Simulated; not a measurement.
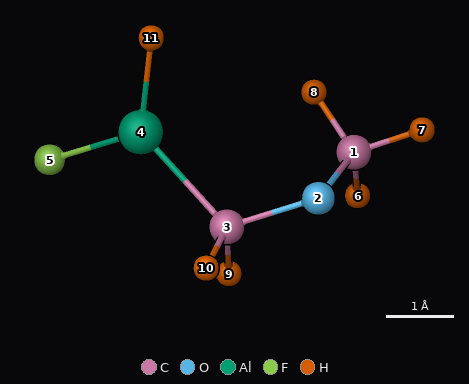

Fig. 1: The starting structure (ball-and-stick view, seen at a tilt; atoms are numbered from 1 in the order of the input). Sticks mark near contacts.

Molecular dynamics of C2H6AlFO (part 1 of 5)

- system: C2H6AlFO
- method: UKS PBE0-D4/STO-3G

It belongs to a series of runs on one base structure; here: dynamics from the start. Figures and captions count atoms from 1; the log counts them from 0 in places.

**Input**
```yaml
crystal:
  periodic: [false, false, false]
  atoms:
    - { symbol: C, position_ang: [-0.602469, 0.303692, 1.440766] }
    - { symbol: O, position_ang: [0.559498, 0.910245, 0.819135] }
    - { symbol: C, position_ang: [0.436436, 0.69501, -0.634714] }
    - { symbol: Al, position_ang: [0.533601, -1.142848, -1.236133] }
    - { symbol: F, position_ang: [-0.024426, -1.44155, -2.733926] }
    - { symbol: H, position_ang: [-1.557138, 0.762913, 1.107322] }
    - { symbol: H, position_ang: [-0.508775, 0.450384, 2.530567] }
    - { symbol: H, position_ang: [-0.674039, -0.789424, 1.24502] }
    - { symbol: H, position_ang: [-0.4824, 1.195531, -1.007088] }
    - { symbol: H, position_ang: [1.275542, 1.274344, -1.06404] }
    - { symbol: H, position_ang: [1.109571, -2.275198, -0.446309] }
magnetization:
  spin_polarized: true
basis:
  gaussian: { orbitals: STO-3G }
hamiltonian:
  xc: pbe0
  dispersion: d4
md:
  timestep: 0.25
  n_steps: 266
  ensemble: nvt_langevin
  temperature: 50.0
  initial_velocities: maxwell_boltzmann
  seed: 645615
  friction: 0.005
  masses: [{ species: H, mass: 2.014 }]
```

Run on 1 thread of Arm Neoverse V1, 24 GiB of memory available, shared host.

Command:
```bash
dft run input.yaml --threads 1 --pin off --max-ram 2048MiB --backend cpu --events-out ev --progress --plain --runs-dir out
```

**What the program printed**
```
Engine: dft, aarch64-unknown-linux-gnu
Functional definition: PBE0
  parameter a = 0.25
  parameter kappa = 0.804
  parameter beta = 0.06672455060314922
  exchange = (1 - a)*pbe_x(kappa = kappa, mu = beta*pi^2/3) + a*exact_x
  correlation = pbe_c(beta = beta)
510 factors; integrals over basis functions are off by at most 1.2e-5 eV
mean field evaluation 1: about -13348.6460 eV, gradient 1.7e1 eV
mean field evaluation 2: about -13346.8949 eV, gradient 2.6e1 eV
mean field evaluation 4: about -13350.8717 eV, gradient 1.0e0 eV
mean field evaluation 8: about -13350.8443 eV, gradient 2.3e-2 eV
mean field -13350.84434297 eV, -490.6344800767 hartree, gradient 1.3e-5 eV, S^2 0.000000; 0 other end points of the search recorded, 0 dependent functions left out
the calculation of the forces begins
reference -13350.84435951 eV, -490.6344806845 hartree; 24, 24 occupied and 11, 11 virtual orbitals, 510 factors
md step     0: t =     0.00 fs  T =    45.5 K  F+E_penalty+E_count = -13351.00269572 eV  E_kin = 0.064630 eV  (24 SCF iters)
these checks for a lower state are left out or cut short: starts, cluster_reference, orbital_swaps, neighbouring_geometries, increment
510 factors; integrals over basis functions are off by at most 1.2e-5 eV
mean field evaluation 16: about -13350.8441 eV, gradient 5.4e-2 eV
mean field -13350.84409372 eV, -490.6344709172 hartree, gradient 1.8e-5 eV, S^2 0.000000; 0 other end points of the search recorded, 0 dependent functions left out
the calculation of the forces begins
reference -13350.84411026 eV, -490.6344715249 hartree; 24, 24 occupied and 11, 11 virtual orbitals, 510 factors
md step     1: t =     0.25 fs  T =    44.6 K  F+E_penalty+E_count = -13351.00245877 eV  E_kin = 0.063385 eV  (21 SCF iters)
[... from here on the SCF iterations and repeated set-up lines of each step are left out, up to the last step ...]
md step     2: t =     0.50 fs  T =    44.1 K  F+E_penalty+E_count = -13351.00172316 eV  E_kin = 0.062662 eV  (21 SCF iters)
md step     3: t =     0.75 fs  T =    43.0 K  F+E_penalty+E_count = -13351.00051646 eV  E_kin = 0.061166 eV  (21 SCF iters)
md step     4: t =     1.00 fs  T =    42.0 K  F+E_penalty+E_count = -13350.99889765 eV  E_kin = 0.059688 eV  (21 SCF iters)
md step     5: t =     1.25 fs  T =    42.3 K  F+E_penalty+E_count = -13350.99687410 eV  E_kin = 0.060077 eV  (21 SCF iters)
md step     6: t =     1.50 fs  T =    40.6 K  F+E_penalty+E_count = -13350.99449416 eV  E_kin = 0.057731 eV  (21 SCF iters)
md step     7: t =     1.75 fs  T =    37.3 K  F+E_penalty+E_count = -13350.99191785 eV  E_kin = 0.053013 eV  (21 SCF iters)
md step     8: t =     2.00 fs  T =    35.3 K  F+E_penalty+E_count = -13350.98930123 eV  E_kin = 0.050217 eV  (21 SCF iters)
md step     9: t =     2.25 fs  T =    32.7 K  F+E_penalty+E_count = -13350.98676339 eV  E_kin = 0.046547 eV  (21 SCF iters)
md step    10: t =     2.50 fs  T =    30.4 K  F+E_penalty+E_count = -13350.98441611 eV  E_kin = 0.043198 eV  (20 SCF iters)
md step    11: t =     2.75 fs  T =    28.6 K  F+E_penalty+E_count = -13350.98233211 eV  E_kin = 0.040629 eV  (20 SCF iters)
md step    12: t =     3.00 fs  T =    27.9 K  F+E_penalty+E_count = -13350.98048390 eV  E_kin = 0.039670 eV  (20 SCF iters)
md step    13: t =     3.25 fs  T =    26.7 K  F+E_penalty+E_count = -13350.97887701 eV  E_kin = 0.037994 eV  (20 SCF iters)
md step    14: t =     3.50 fs  T =    25.3 K  F+E_penalty+E_count = -13350.97755230 eV  E_kin = 0.036027 eV  (20 SCF iters)
md step    15: t =     3.75 fs  T =    25.3 K  F+E_penalty+E_count = -13350.97645940 eV  E_kin = 0.035909 eV  (20 SCF iters)
md step    16: t =     4.00 fs  T =    23.8 K  F+E_penalty+E_count = -13350.97553091 eV  E_kin = 0.033795 eV  (20 SCF iters)
md step    17: t =     4.25 fs  T =    24.1 K  F+E_penalty+E_count = -13350.97480258 eV  E_kin = 0.034214 eV  (20 SCF iters)
md step    18: t =     4.50 fs  T =    24.4 K  F+E_penalty+E_count = -13350.97433533 eV  E_kin = 0.034680 eV  (20 SCF iters)
md step    19: t =     4.75 fs  T =    25.6 K  F+E_penalty+E_count = -13350.97407789 eV  E_kin = 0.036382 eV  (20 SCF iters)
md step    20: t =     5.00 fs  T =    24.8 K  F+E_penalty+E_count = -13350.97393149 eV  E_kin = 0.035299 eV  (20 SCF iters)
md step    21: t =     5.25 fs  T =    25.4 K  F+E_penalty+E_count = -13350.97382602 eV  E_kin = 0.036048 eV  (20 SCF iters)
md step    22: t =     5.50 fs  T =    25.3 K  F+E_penalty+E_count = -13350.97374359 eV  E_kin = 0.035947 eV  (20 SCF iters)
md step    23: t =     5.75 fs  T =    25.5 K  F+E_penalty+E_count = -13350.97363444 eV  E_kin = 0.036318 eV  (25 SCF iters)
md step    24: t =     6.00 fs  T =    25.5 K  F+E_penalty+E_count = -13350.97339663 eV  E_kin = 0.036310 eV  (20 SCF iters)
md step    25: t =     6.25 fs  T =    25.0 K  F+E_penalty+E_count = -13350.97299416 eV  E_kin = 0.035574 eV  (20 SCF iters)
md step    26: t =     6.50 fs  T =    25.1 K  F+E_penalty+E_count = -13350.97245187 eV  E_kin = 0.035707 eV  (20 SCF iters)
md step    27: t =     6.75 fs  T =    25.2 K  F+E_penalty+E_count = -13350.97171555 eV  E_kin = 0.035830 eV  (20 SCF iters)
md step    28: t =     7.00 fs  T =    24.9 K  F+E_penalty+E_count = -13350.97077665 eV  E_kin = 0.035377 eV  (18 SCF iters)
md step    29: t =     7.25 fs  T =    24.0 K  F+E_penalty+E_count = -13350.96971618 eV  E_kin = 0.034058 eV  (18 SCF iters)
md step    30: t =     7.50 fs  T =    22.7 K  F+E_penalty+E_count = -13350.96851279 eV  E_kin = 0.032320 eV  (18 SCF iters)
md step    31: t =     7.75 fs  T =    22.7 K  F+E_penalty+E_count = -13350.96718451 eV  E_kin = 0.032282 eV  (18 SCF iters)
md step    32: t =     8.00 fs  T =    21.2 K  F+E_penalty+E_count = -13350.96584836 eV  E_kin = 0.030207 eV  (18 SCF iters)
md step    33: t =     8.25 fs  T =    20.3 K  F+E_penalty+E_count = -13350.96459390 eV  E_kin = 0.028834 eV  (18 SCF iters)
md step    34: t =     8.50 fs  T =    19.6 K  F+E_penalty+E_count = -13350.96348568 eV  E_kin = 0.027896 eV  (18 SCF iters)
md step    35: t =     8.75 fs  T =    18.6 K  F+E_penalty+E_count = -13350.96261635 eV  E_kin = 0.026401 eV  (18 SCF iters)
md step    36: t =     9.00 fs  T =    17.9 K  F+E_penalty+E_count = -13350.96212197 eV  E_kin = 0.025520 eV  (18 SCF iters)
md step    37: t =     9.25 fs  T =    17.6 K  F+E_penalty+E_count = -13350.96200212 eV  E_kin = 0.024960 eV  (18 SCF iters)
md step    38: t =     9.50 fs  T =    17.7 K  F+E_penalty+E_count = -13350.96221281 eV  E_kin = 0.025175 eV  (18 SCF iters)
md step    39: t =     9.75 fs  T =    18.4 K  F+E_penalty+E_count = -13350.96281030 eV  E_kin = 0.026136 eV  (18 SCF iters)
md step    40: t =    10.00 fs  T =    18.9 K  F+E_penalty+E_count = -13350.96384243 eV  E_kin = 0.026872 eV  (18 SCF iters)
md step    41: t =    10.25 fs  T =    19.3 K  F+E_penalty+E_count = -13350.96519879 eV  E_kin = 0.027404 eV  (18 SCF iters)
md step    42: t =    10.50 fs  T =    19.8 K  F+E_penalty+E_count = -13350.96677837 eV  E_kin = 0.028105 eV  (18 SCF iters)
md step    43: t =    10.75 fs  T =    20.6 K  F+E_penalty+E_count = -13350.96856103 eV  E_kin = 0.029333 eV  (18 SCF iters)
md step    44: t =    11.00 fs  T =    21.4 K  F+E_penalty+E_count = -13350.97050823 eV  E_kin = 0.030442 eV  (18 SCF iters)
md step    45: t =    11.25 fs  T =    22.3 K  F+E_penalty+E_count = -13350.97252384 eV  E_kin = 0.031703 eV  (18 SCF iters)
md step    46: t =    11.50 fs  T =    23.6 K  F+E_penalty+E_count = -13350.97451416 eV  E_kin = 0.033513 eV  (18 SCF iters)
md step    47: t =    11.75 fs  T =    25.6 K  F+E_penalty+E_count = -13350.97640723 eV  E_kin = 0.036413 eV  (18 SCF iters)
md step    48: t =    12.00 fs  T =    27.3 K  F+E_penalty+E_count = -13350.97812159 eV  E_kin = 0.038753 eV  (18 SCF iters)
md step    49: t =    12.25 fs  T =    29.6 K  F+E_penalty+E_count = -13350.97964125 eV  E_kin = 0.042037 eV  (18 SCF iters)
md step    50: t =    12.50 fs  T =    30.1 K  F+E_penalty+E_count = -13350.98088660 eV  E_kin = 0.042731 eV  (18 SCF iters)
md step    51: t =    12.75 fs  T =    30.4 K  F+E_penalty+E_count = -13350.98180044 eV  E_kin = 0.043294 eV  (25 SCF iters)
md step    52: t =    13.00 fs  T =    32.2 K  F+E_penalty+E_count = -13350.98238780 eV  E_kin = 0.045809 eV  (19 SCF iters)
md step    53: t =    13.25 fs  T =    32.2 K  F+E_penalty+E_count = -13350.98264290 eV  E_kin = 0.045837 eV  (22 SCF iters)
md step    54: t =    13.50 fs  T =    32.5 K  F+E_penalty+E_count = -13350.98253040 eV  E_kin = 0.046218 eV  (21 SCF iters)
md step    55: t =    13.75 fs  T =    33.7 K  F+E_penalty+E_count = -13350.98204197 eV  E_kin = 0.047900 eV  (21 SCF iters)
md step    56: t =    14.00 fs  T =    33.8 K  F+E_penalty+E_count = -13350.98122578 eV  E_kin = 0.048049 eV  (21 SCF iters)
md step    57: t =    14.25 fs  T =    34.8 K  F+E_penalty+E_count = -13350.98006211 eV  E_kin = 0.049499 eV  (20 SCF iters)
md step    58: t =    14.50 fs  T =    34.8 K  F+E_penalty+E_count = -13350.97860078 eV  E_kin = 0.049474 eV  (20 SCF iters)
md step    59: t =    14.75 fs  T =    33.6 K  F+E_penalty+E_count = -13350.97694390 eV  E_kin = 0.047761 eV  (20 SCF iters)
md step    60: t =    15.00 fs  T =    32.4 K  F+E_penalty+E_count = -13350.97513057 eV  E_kin = 0.046099 eV  (20 SCF iters)
md step    61: t =    15.25 fs  T =    31.0 K  F+E_penalty+E_count = -13350.97324609 eV  E_kin = 0.044062 eV  (20 SCF iters)
md step    62: t =    15.50 fs  T =    29.3 K  F+E_penalty+E_count = -13350.97139267 eV  E_kin = 0.041622 eV  (20 SCF iters)
md step    63: t =    15.75 fs  T =    27.5 K  F+E_penalty+E_count = -13350.96966379 eV  E_kin = 0.039149 eV  (20 SCF iters)
md step    64: t =    16.00 fs  T =    26.1 K  F+E_penalty+E_count = -13350.96819616 eV  E_kin = 0.037115 eV  (21 SCF iters)
md step    65: t =    16.25 fs  T =    26.2 K  F+E_penalty+E_count = -13350.96710544 eV  E_kin = 0.037230 eV  (20 SCF iters)
md step    66: t =    16.50 fs  T =    26.3 K  F+E_penalty+E_count = -13350.96636932 eV  E_kin = 0.037402 eV  (20 SCF iters)
md step    67: t =    16.75 fs  T =    25.9 K  F+E_penalty+E_count = -13350.96593056 eV  E_kin = 0.036838 eV  (20 SCF iters)
md step    68: t =    17.00 fs  T =    25.7 K  F+E_penalty+E_count = -13350.96583864 eV  E_kin = 0.036506 eV  (20 SCF iters)
md step    69: t =    17.25 fs  T =    26.0 K  F+E_penalty+E_count = -13350.96606820 eV  E_kin = 0.036923 eV  (21 SCF iters)
md step    70: t =    17.50 fs  T =    25.9 K  F+E_penalty+E_count = -13350.96655196 eV  E_kin = 0.036808 eV  (17 SCF iters)
md step    71: t =    17.75 fs  T =    26.7 K  F+E_penalty+E_count = -13350.96719131 eV  E_kin = 0.037959 eV  (18 SCF iters)
md step    72: t =    18.00 fs  T =    27.9 K  F+E_penalty+E_count = -13350.96788602 eV  E_kin = 0.039644 eV  (18 SCF iters)
md step    73: t =    18.25 fs  T =    29.5 K  F+E_penalty+E_count = -13350.96862625 eV  E_kin = 0.041932 eV  (19 SCF iters)
md step    74: t =    18.50 fs  T =    30.7 K  F+E_penalty+E_count = -13350.96936231 eV  E_kin = 0.043596 eV  (18 SCF iters)
md step    75: t =    18.75 fs  T =    32.1 K  F+E_penalty+E_count = -13350.96998716 eV  E_kin = 0.045605 eV  (18 SCF iters)
md step    76: t =    19.00 fs  T =    32.9 K  F+E_penalty+E_count = -13350.97040395 eV  E_kin = 0.046786 eV  (19 SCF iters)
md step    77: t =    19.25 fs  T =    32.7 K  F+E_penalty+E_count = -13350.97053968 eV  E_kin = 0.046543 eV  (25 SCF iters)
md step    78: t =    19.50 fs  T =    32.8 K  F+E_penalty+E_count = -13350.97035109 eV  E_kin = 0.046584 eV  (18 SCF iters)
md step    79: t =    19.75 fs  T =    32.8 K  F+E_penalty+E_count = -13350.96978748 eV  E_kin = 0.046674 eV  (19 SCF iters)
md step    80: t =    20.00 fs  T =    32.0 K  F+E_penalty+E_count = -13350.96880643 eV  E_kin = 0.045498 eV  (19 SCF iters)
md step    81: t =    20.25 fs  T =    29.6 K  F+E_penalty+E_count = -13350.96747067 eV  E_kin = 0.042076 eV  (20 SCF iters)
md step    82: t =    20.50 fs  T =    28.4 K  F+E_penalty+E_count = -13350.96591901 eV  E_kin = 0.040389 eV  (19 SCF iters)
md step    83: t =    20.75 fs  T =    26.4 K  F+E_penalty+E_count = -13350.96424863 eV  E_kin = 0.037598 eV  (19 SCF iters)
md step    84: t =    21.00 fs  T =    25.3 K  F+E_penalty+E_count = -13350.96254237 eV  E_kin = 0.036029 eV  (19 SCF iters)
md step    85: t =    21.25 fs  T =    23.2 K  F+E_penalty+E_count = -13350.96081479 eV  E_kin = 0.032929 eV  (20 SCF iters)
md step    86: t =    21.50 fs  T =    22.9 K  F+E_penalty+E_count = -13350.95915556 eV  E_kin = 0.032571 eV  (18 SCF iters)
md step    87: t =    21.75 fs  T =    21.6 K  F+E_penalty+E_count = -13350.95772607 eV  E_kin = 0.030660 eV  (18 SCF iters)
md step    88: t =    22.00 fs  T =    20.9 K  F+E_penalty+E_count = -13350.95650004 eV  E_kin = 0.029677 eV  (18 SCF iters)
md step    89: t =    22.25 fs  T =    20.5 K  F+E_penalty+E_count = -13350.95554421 eV  E_kin = 0.029146 eV  (18 SCF iters)
md step    90: t =    22.50 fs  T =    19.6 K  F+E_penalty+E_count = -13350.95494912 eV  E_kin = 0.027826 eV  (19 SCF iters)
md step    91: t =    22.75 fs  T =    19.6 K  F+E_penalty+E_count = -13350.95468476 eV  E_kin = 0.027832 eV  (18 SCF iters)
md step    92: t =    23.00 fs  T =    18.1 K  F+E_penalty+E_count = -13350.95474290 eV  E_kin = 0.025788 eV  (18 SCF iters)
md step    93: t =    23.25 fs  T =    18.3 K  F+E_penalty+E_count = -13350.95521111 eV  E_kin = 0.025953 eV  (18 SCF iters)
md step    94: t =    23.50 fs  T =    18.9 K  F+E_penalty+E_count = -13350.95612189 eV  E_kin = 0.026869 eV  (19 SCF iters)
md step    95: t =    23.75 fs  T =    20.5 K  F+E_penalty+E_count = -13350.95749670 eV  E_kin = 0.029187 eV  (18 SCF iters)
md step    96: t =    24.00 fs  T =    21.3 K  F+E_penalty+E_count = -13350.95930572 eV  E_kin = 0.030329 eV  (19 SCF iters)
md step    97: t =    24.25 fs  T =    22.3 K  F+E_penalty+E_count = -13350.96138963 eV  E_kin = 0.031642 eV  (18 SCF iters)
md step    98: t =    24.50 fs  T =    23.8 K  F+E_penalty+E_count = -13350.96365293 eV  E_kin = 0.033817 eV  (18 SCF iters)
md step    99: t =    24.75 fs  T =    25.6 K  F+E_penalty+E_count = -13350.96598823 eV  E_kin = 0.036445 eV  (18 SCF iters)
md step   100: t =    25.00 fs  T =    27.4 K  F+E_penalty+E_count = -13350.96828182 eV  E_kin = 0.038992 eV  (18 SCF iters)
md step   101: t =    25.25 fs  T =    28.9 K  F+E_penalty+E_count = -13350.97042860 eV  E_kin = 0.041140 eV  (18 SCF iters)
md step   102: t =    25.50 fs  T =    30.9 K  F+E_penalty+E_count = -13350.97235532 eV  E_kin = 0.044002 eV  (20 SCF iters)
md step   103: t =    25.75 fs  T =    32.8 K  F+E_penalty+E_count = -13350.97399706 eV  E_kin = 0.046701 eV  (19 SCF iters)
md step   104: t =    26.00 fs  T =    33.6 K  F+E_penalty+E_count = -13350.97524862 eV  E_kin = 0.047730 eV  (25 SCF iters)
md step   105: t =    26.25 fs  T =    33.4 K  F+E_penalty+E_count = -13350.97605550 eV  E_kin = 0.047519 eV  (19 SCF iters)
md step   106: t =    26.50 fs  T =    33.6 K  F+E_penalty+E_count = -13350.97646388 eV  E_kin = 0.047753 eV  (19 SCF iters)
md step   107: t =    26.75 fs  T =    33.9 K  F+E_penalty+E_count = -13350.97650892 eV  E_kin = 0.048226 eV  (19 SCF iters)
md step   108: t =    27.00 fs  T =    33.9 K  F+E_penalty+E_count = -13350.97622565 eV  E_kin = 0.048182 eV  (20 SCF iters)
md step   109: t =    27.25 fs  T =    33.4 K  F+E_penalty+E_count = -13350.97564358 eV  E_kin = 0.047459 eV  (19 SCF iters)
md step   110: t =    27.50 fs  T =    32.8 K  F+E_penalty+E_count = -13350.97482837 eV  E_kin = 0.046592 eV  (19 SCF iters)
md step   111: t =    27.75 fs  T =    31.1 K  F+E_penalty+E_count = -13350.97390554 eV  E_kin = 0.044221 eV  (19 SCF iters)
md step   112: t =    28.00 fs  T =    30.4 K  F+E_penalty+E_count = -13350.97297579 eV  E_kin = 0.043170 eV  (19 SCF iters)
md step   113: t =    28.25 fs  T =    30.0 K  F+E_penalty+E_count = -13350.97207283 eV  E_kin = 0.042596 eV  (19 SCF iters)
md step   114: t =    28.50 fs  T =    29.2 K  F+E_penalty+E_count = -13350.97123632 eV  E_kin = 0.041534 eV  (19 SCF iters)
md step   115: t =    28.75 fs  T =    29.3 K  F+E_penalty+E_count = -13350.97049869 eV  E_kin = 0.041647 eV  (19 SCF iters)
md step   116: t =    29.00 fs  T =    27.8 K  F+E_penalty+E_count = -13350.96990941 eV  E_kin = 0.039561 eV  (19 SCF iters)
md step   117: t =    29.25 fs  T =    27.3 K  F+E_penalty+E_count = -13350.96960345 eV  E_kin = 0.038760 eV  (19 SCF iters)
md step   118: t =    29.50 fs  T =    27.5 K  F+E_penalty+E_count = -13350.96965287 eV  E_kin = 0.039132 eV  (22 SCF iters)
md step   119: t =    29.75 fs  T =    28.3 K  F+E_penalty+E_count = -13350.97006769 eV  E_kin = 0.040209 eV  (22 SCF iters)
md step   120: t =    30.00 fs  T =    29.6 K  F+E_penalty+E_count = -13350.97080658 eV  E_kin = 0.042087 eV  (21 SCF iters)
md step   121: t =    30.25 fs  T =    30.9 K  F+E_penalty+E_count = -13350.97181792 eV  E_kin = 0.043986 eV  (21 SCF iters)
md step   122: t =    30.50 fs  T =    31.0 K  F+E_penalty+E_count = -13350.97301474 eV  E_kin = 0.044077 eV  (22 SCF iters)
md step   123: t =    30.75 fs  T =    31.9 K  F+E_penalty+E_count = -13350.97433082 eV  E_kin = 0.045347 eV  (22 SCF iters)
md step   124: t =    31.00 fs  T =    32.3 K  F+E_penalty+E_count = -13350.97571938 eV  E_kin = 0.045888 eV  (22 SCF iters)
md step   125: t =    31.25 fs  T =    33.4 K  F+E_penalty+E_count = -13350.97705172 eV  E_kin = 0.047494 eV  (22 SCF iters)
md step   126: t =    31.50 fs  T =    34.2 K  F+E_penalty+E_count = -13350.97826521 eV  E_kin = 0.048609 eV  (22 SCF iters)
md step   127: t =    31.75 fs  T =    35.1 K  F+E_penalty+E_count = -13350.97934030 eV  E_kin = 0.049969 eV  (22 SCF iters)
md step   128: t =    32.00 fs  T =    35.5 K  F+E_penalty+E_count = -13350.98015938 eV  E_kin = 0.050415 eV  (22 SCF iters)
md step   129: t =    32.25 fs  T =    35.3 K  F+E_penalty+E_count = -13350.98064002 eV  E_kin = 0.050229 eV  (26 SCF iters)
md step   130: t =    32.50 fs  T =    35.2 K  F+E_penalty+E_count = -13350.98075432 eV  E_kin = 0.049987 eV  (22 SCF iters)
md step   131: t =    32.75 fs  T =    35.7 K  F+E_penalty+E_count = -13350.98044554 eV  E_kin = 0.050823 eV  (22 SCF iters)
md step   132: t =    33.00 fs  T =    34.9 K  F+E_penalty+E_count = -13350.97969250 eV  E_kin = 0.049642 eV  (22 SCF iters)
md step   133: t =    33.25 fs  T =    33.7 K  F+E_penalty+E_count = -13350.97856764 eV  E_kin = 0.047963 eV  (22 SCF iters)
md step   134: t =    33.50 fs  T =    32.6 K  F+E_penalty+E_count = -13350.97715863 eV  E_kin = 0.046373 eV  (22 SCF iters)
md step   135: t =    33.75 fs  T =    32.6 K  F+E_penalty+E_count = -13350.97556552 eV  E_kin = 0.046323 eV  (22 SCF iters)
md step   136: t =    34.00 fs  T =    31.5 K  F+E_penalty+E_count = -13350.97388250 eV  E_kin = 0.044741 eV  (22 SCF iters)
md step   137: t =    34.25 fs  T =    30.6 K  F+E_penalty+E_count = -13350.97220054 eV  E_kin = 0.043563 eV  (21 SCF iters)
md step   138: t =    34.50 fs  T =    29.2 K  F+E_penalty+E_count = -13350.97060112 eV  E_kin = 0.041467 eV  (21 SCF iters)
md step   139: t =    34.75 fs  T =    28.2 K  F+E_penalty+E_count = -13350.96914397 eV  E_kin = 0.040053 eV  (21 SCF iters)
md step   140: t =    35.00 fs  T =    27.2 K  F+E_penalty+E_count = -13350.96789738 eV  E_kin = 0.038744 eV  (21 SCF iters)
md step   141: t =    35.25 fs  T =    27.0 K  F+E_penalty+E_count = -13350.96694040 eV  E_kin = 0.038435 eV  (21 SCF iters)
```

Time and hardware: the PBE0-D4/STO-3G dynamics run behind this (11 atoms in its input) took 12 min (wall time) on one thread of Arm Neoverse V1. The machine was shared, so the time is rough. The program was a development build.
